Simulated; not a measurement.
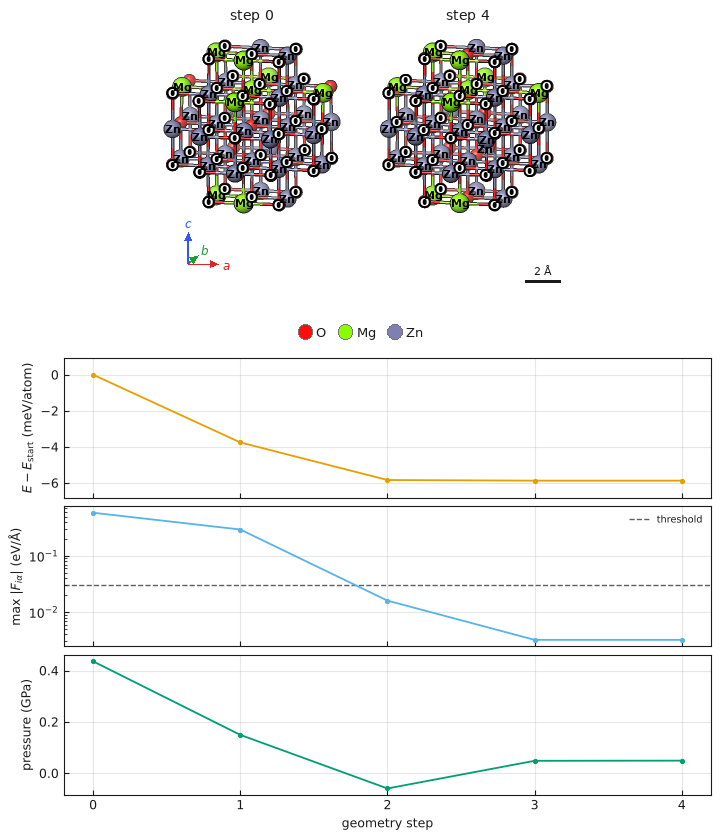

First and last geometry of a relaxation of solid O₃₂Mg₆Zn₂₆ (a generated structure, set up in P1), with the history of the run. A ball-and-stick model of the atoms within 5.8 Å of the atom that moves most (axes of the cell of the calculation), seen slightly off an axis.

Level of theory: DFT, PBEsol, PAW, plane waves. Settings: plane-wave cutoff 420 eV; k-point mesh 1 × 1 × 1; mesh shifted by (0.25, 0.25, 0.25); no spin polarisation; cell relaxed at fixed shape; force threshold 0.03 eV/Å; at most 80 steps.

> Read the history and describe the run.

It converged. An O atom moves most: 0.068 Å along [3 −1 2]. Largest moves by element: O 0.068 Å, Zn 0.056 Å, Mg 0.048 Å. The cell doesn't change. Among the contacts that change: O–Zn 2.210 → 2.128 Å, O–Zn 2.183 → 2.123 Å, Mg–O 2.192 → 2.132 Å, O–Zn 2.071 → 2.130 Å. Bond angles that change, for instance: O–Zn–O 94.1° → 90.0°, Zn–O–Zn 175.2° → 179.2°, Mg–O–Zn 176.2° → 180.0°. The space group stays P1 (No. 1). After 4 geometry steps the energy has fallen by 5.9 meV per atom. The largest force component goes from 0.59 to 0.0032 eV/Å. Pressure: 0.44 GPa at the start and 0.05 GPa at the end.

Timing: the run behind this (64 atoms in its input) needed 55 s on 7 threads of Arm Neoverse V2. The host was shared, so the time is rough. The program was a development build.
